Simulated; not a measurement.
**Geometry relaxation of Si2NH5F (part 1 of 2)**

The run: geometry relaxation of Si2NH5F, multiplicity 2, SMILES F[SiH2]N[SiH2]. Method and program: HF/STO-3G, UHF.

The geometry comes from this level: PBE0-D4/def2-TZVP. Figures and captions count atoms from 1; the log counts them from 0 in places.

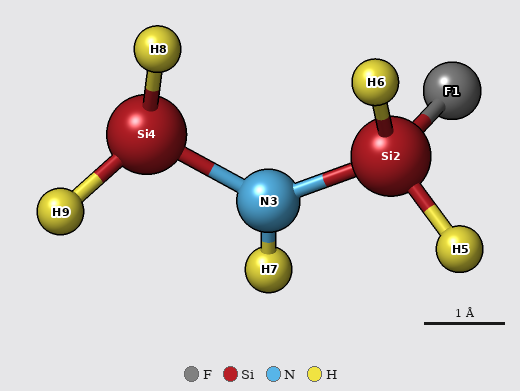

Figure 1. The input geometry (ball-and-stick view, seen at a tilt; atoms are numbered from 1 in the order of the input).

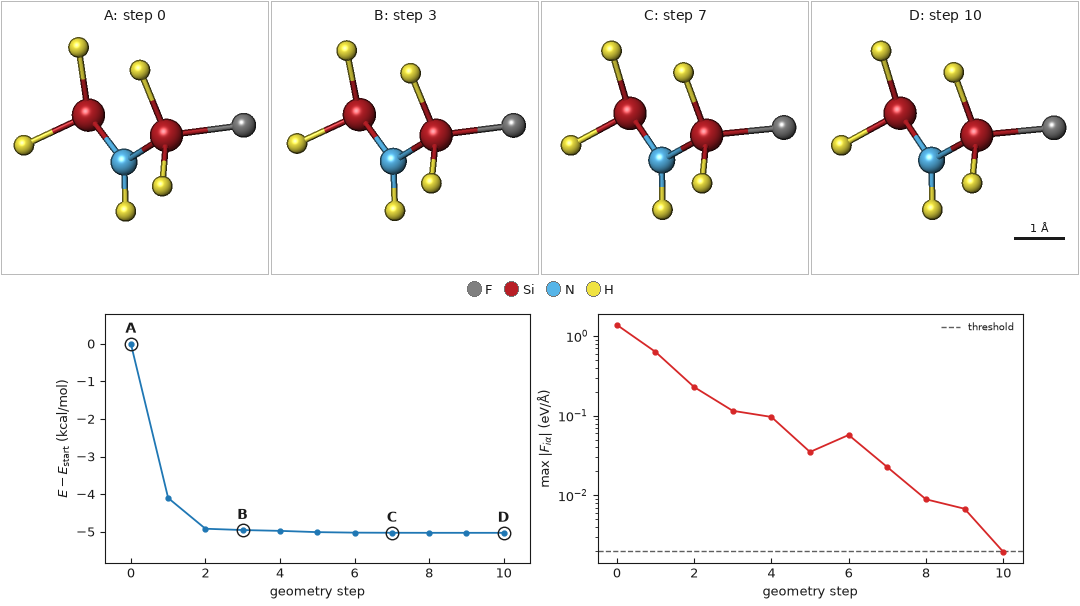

Figure 2. Frames of the relaxation (ball-and-stick view, seen at a tilt) above the curves, on which the letters mark them (the first geometry is step 0 here and step 1 in the log).

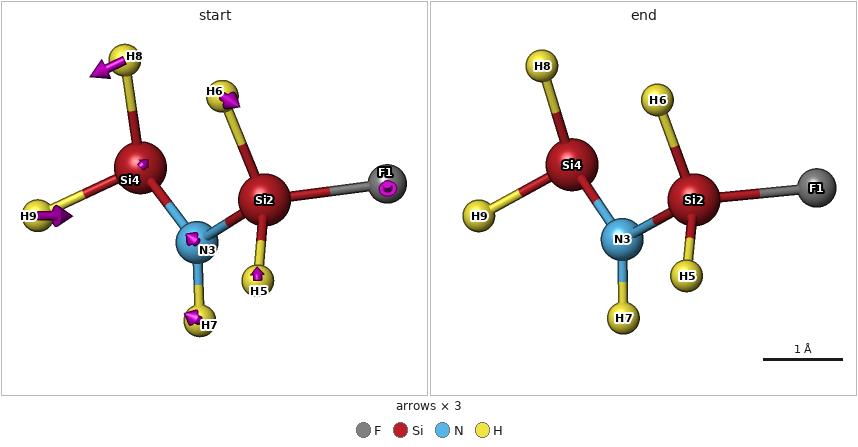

Figure 3. Before (left) and after (right) the relaxation, at one scale (ball-and-stick view, seen at a tilt). The pink arrows give the displacements, magnified 3 times. The largest moves after the best rigid fit, 0.17 Å, are those of H8 and H9. By element the largest moves are H 0.17 Å, F 0.10 Å, N 0.07 Å, Si 0.05 Å. Distances before and after: Si4–H8 1.489 → 1.431 Å, Si2–H5 1.480 → 1.424 Å, F1–Si2 1.600 → 1.617 Å, N3–H7 1.012 → 1.016 Å. Among the angles that change: H8–Si4–H9 111.0° → 107.9°, H5–Si2–H6 113.9° → 110.8°. Over 10 geometry steps the energy falls by 5.03 kcal/mol. Largest force component: 1.4 eV/Å at the start, 0.002 eV/Å at the end. (Atoms are counted from 1 in the order of the input.)

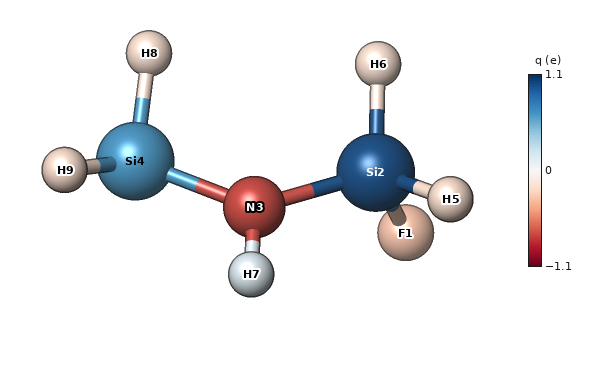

Figure 4. Mulliken charges, as the colour of each atom (ball-and-stick view, seen at a tilt; atoms are numbered from 1 in the order of the input). By element: F −0.35, Si +0.66 to +1.00, N −0.73 and H −0.18 to +0.13 e.

These pictures come from the run below.

Input:
```yaml
basis:
  gaussian: {orbitals: STO-3G}
crystal:
  periodic: [false, false, false]
  atoms:
    - {symbol: F, position_ang: [-1.778200, 1.208900, -1.181800]}
    - {symbol: Si, position_ang: [-0.288000, 1.123600, -0.604900]}
    - {symbol: N, position_ang: [0.241500, -0.491400, -0.403000]}
    - {symbol: Si, position_ang: [0.023600, -1.533600, 0.967900]}
    - {symbol: H, position_ang: [0.576300, 1.799100, -1.598800]}
    - {symbol: H, position_ang: [-0.302800, 1.779800, 0.718800]}
    - {symbol: H, position_ang: [0.600400, -0.942200, -1.234500]}
    - {symbol: H, position_ang: [-0.246300, -0.650000, 2.136200]}
    - {symbol: H, position_ang: [1.261800, -2.340700, 1.182700]}
magnetization: {spin_polarized: true, initial_magnetization: 1}
hamiltonian: {xc: hf}
relax: {f_tol: 0.002}
output: {orbitals: {seedname: orbitals}}
```

Launched with:
```bash
dft run input.yaml --threads 1 --pin off --max-ram 3480MiB --events-out events.jsonl --progress --plain --runs-dir runs
```

Log:
```
The last accepted step is kept in runs//last_step.txt (removed where the run ends without a failure and the disk answers)
Functional definition: HF
  name "HF"
  exchange = exact_x
  correlation = 0
446 factors; integrals over basis functions are off by at most 1.2e-5 eV
mean field evaluation 1: about -19750.5701 eV, gradient 1.5e1 eV
mean field evaluation 2: about -19750.6393 eV, gradient 1.5e1 eV
mean field evaluation 4: about -19752.6025 eV, gradient 1.4e0 eV
mean field evaluation 8: about -19752.6398 eV, gradient 2.6e-4 eV
mean field -19752.63842425 eV, -725.8960732721 hartree, gradient 2.2e-5 eV, S^2 0.751631; 0 other end points of the search recorded, 0 dependent functions left out
the calculation of the forces begins
reference -19752.63842425 eV, -725.8960732721 hartree; 25, 24 occupied and 8, 9 virtual orbitals, 446 factors
relax step   1: F+E_penalty+E_count = -19752.63842425 eV  Δ(F+E_penalty+E_count) = +0.000e0 eV  max|allowed force component| = 1.386e0 eV/Å  Δτ_max = 0.0000 Å  (32 SCF iters, accepted)
these checks for a lower state are left out or cut short: starts, cluster_reference, orbital_swaps, neighbouring_geometries, increment
446 factors; integrals over basis functions are off by at most 1.2e-5 eV
mean field evaluation 16: about -19752.8163 eV, gradient 6.2e-5 eV
mean field -19752.81632342 eV, -725.9026109459 hartree, gradient 7.2e-5 eV, S^2 0.751991; 0 other end points of the search recorded, 0 dependent functions left out
the calculation of the forces begins
reference -19752.81632342 eV, -725.9026109459 hartree; 25, 24 occupied and 8, 9 virtual orbitals, 446 factors
relax step   2: F+E_penalty+E_count = -19752.81632342 eV  Δ(F+E_penalty+E_count) = -1.779e-1 eV  max|allowed force component| = 6.345e-1 eV/Å  Δτ_max = 0.1159 Å  (31 SCF iters, accepted)
these checks for a lower state are left out or cut short: starts, cluster_reference, orbital_swaps, neighbouring_geometries, increment
446 factors; integrals over basis functions are off by at most 1.2e-5 eV
mean field -19752.85178741 eV, -725.9039142235 hartree, gradient 7.3e-5 eV, S^2 0.751764; 0 other end points of the search recorded, 0 dependent functions left out
the calculation of the forces begins
reference -19752.85178741 eV, -725.9039142235 hartree; 25, 24 occupied and 8, 9 virtual orbitals, 446 factors
relax step   3: F+E_penalty+E_count = -19752.85178741 eV  Δ(F+E_penalty+E_count) = -3.546e-2 eV  max|allowed force component| = 2.297e-1 eV/Å  Δτ_max = 0.0456 Å  (24 SCF iters, accepted)
these checks for a lower state are left out or cut short: starts, cluster_reference, orbital_swaps, neighbouring_geometries, increment
446 factors; integrals over basis functions are off by at most 1.2e-5 eV
mean field -19752.85328084 eV, -725.9039691059 hartree, gradient 7.2e-5 eV, S^2 0.751750; 0 other end points of the search recorded, 0 dependent functions left out
the calculation of the forces begins
reference -19752.85328084 eV, -725.9039691059 hartree; 25, 24 occupied and 8, 9 virtual orbitals, 446 factors
relax step   4: F+E_penalty+E_count = -19752.85328084 eV  Δ(F+E_penalty+E_count) = -1.493e-3 eV  max|allowed force component| = 1.155e-1 eV/Å  Δτ_max = 0.0081 Å  (25 SCF iters, accepted)
these checks for a lower state are left out or cut short: starts, cluster_reference, orbital_swaps, neighbouring_geometries, increment
446 factors; integrals over basis functions are off by at most 1.2e-5 eV
mean field evaluation 32: about -19752.8542 eV, gradient 7.4e-5 eV
mean field -19752.85423323 eV, -725.9040041058 hartree, gradient 7.4e-5 eV, S^2 0.751755; 0 other end points of the search recorded, 0 dependent functions left out
the calculation of the forces begins
reference -19752.85423323 eV, -725.9040041058 hartree; 25, 24 occupied and 8, 9 virtual orbitals, 446 factors
relax step   5: F+E_penalty+E_count = -19752.85423323 eV  Δ(F+E_penalty+E_count) = -9.524e-4 eV  max|allowed force component| = 9.678e-2 eV/Å  Δτ_max = 0.0227 Å  (23 SCF iters, accepted)
these checks for a lower state are left out or cut short: starts, cluster_reference, orbital_swaps, neighbouring_geometries, increment
446 factors; integrals over basis functions are off by at most 1.3e-5 eV
mean field -19752.85569502 eV, -725.9040578256 hartree, gradient 7.6e-5 eV, S^2 0.751761; 0 other end points of the search recorded, 0 dependent functions left out
the calculation of the forces begins
reference -19752.85569502 eV, -725.9040578256 hartree; 25, 24 occupied and 8, 9 virtual orbitals, 446 factors
relax step   6: F+E_penalty+E_count = -19752.85569502 eV  Δ(F+E_penalty+E_count) = -1.462e-3 eV  max|allowed force component| = 3.515e-2 eV/Å  Δτ_max = 0.0465 Å  (23 SCF iters, accepted)
these checks for a lower state are left out or cut short: starts, cluster_reference, orbital_swaps, neighbouring_geometries, increment
446 factors; integrals over basis functions are off by at most 1.3e-5 eV
mean field -19752.85628023 eV, -725.9040793316 hartree, gradient 7.9e-5 eV, S^2 0.751783; 0 other end points of the search recorded, 0 dependent functions left out
the calculation of the forces begins
reference -19752.85628023 eV, -725.9040793316 hartree; 25, 24 occupied and 8, 9 virtual orbitals, 446 factors
relax step   7: F+E_penalty+E_count = -19752.85628023 eV  Δ(F+E_penalty+E_count) = -5.852e-4 eV  max|allowed force component| = 5.742e-2 eV/Å  Δτ_max = 0.0598 Å  (23 SCF iters, accepted)
these checks for a lower state are left out or cut short: starts, cluster_reference, orbital_swaps, neighbouring_geometries, increment
446 factors; integrals over basis functions are off by at most 1.3e-5 eV
mean field -19752.85643602 eV, -725.9040850569 hartree, gradient 7.3e-5 eV, S^2 0.751788; 0 other end points of the search recorded, 0 dependent functions left out
the calculation of the forces begins
reference -19752.85643602 eV, -725.9040850569 hartree; 25, 24 occupied and 8, 9 virtual orbitals, 446 factors
relax step   8: F+E_penalty+E_count = -19752.85643602 eV  Δ(F+E_penalty+E_count) = -1.558e-4 eV  max|allowed force component| = 2.270e-2 eV/Å  Δτ_max = 0.0033 Å  (26 SCF iters, accepted)
these checks for a lower state are left out or cut short: starts, cluster_reference, orbital_swaps, neighbouring_geometries, increment
446 factors; integrals over basis functions are off by at most 1.3e-5 eV
mean field -19752.85648869 eV, -725.9040869923 hartree, gradient 7.3e-5 eV, S^2 0.751792; 0 other end points of the search recorded, 0 dependent functions left out
the calculation of the forces begins
reference -19752.85648869 eV, -725.9040869923 hartree; 25, 24 occupied and 8, 9 virtual orbitals, 446 factors
relax step   9: F+E_penalty+E_count = -19752.85648869 eV  Δ(F+E_penalty+E_count) = -5.266e-5 eV  max|allowed force component| = 8.950e-3 eV/Å  Δτ_max = 0.0067 Å  (25 SCF iters, accepted)
these checks for a lower state are left out or cut short: starts, cluster_reference, orbital_swaps, neighbouring_geometries, increment
446 factors; integrals over basis functions are off by at most 1.3e-5 eV
mean field -19752.85649586 eV, -725.9040872558 hartree, gradient 7.3e-5 eV, S^2 0.751794; 0 other end points of the search recorded, 0 dependent functions left out
the calculation of the forces begins
reference -19752.85649586 eV, -725.9040872558 hartree; 25, 24 occupied and 8, 9 virtual orbitals, 446 factors
```

The run behind this (9 atoms in its input) took 3.9 s of wall time on one thread of AMD EPYC 9R45 (Zen 5). The host was shared, so the time is rough. The program was a development build.
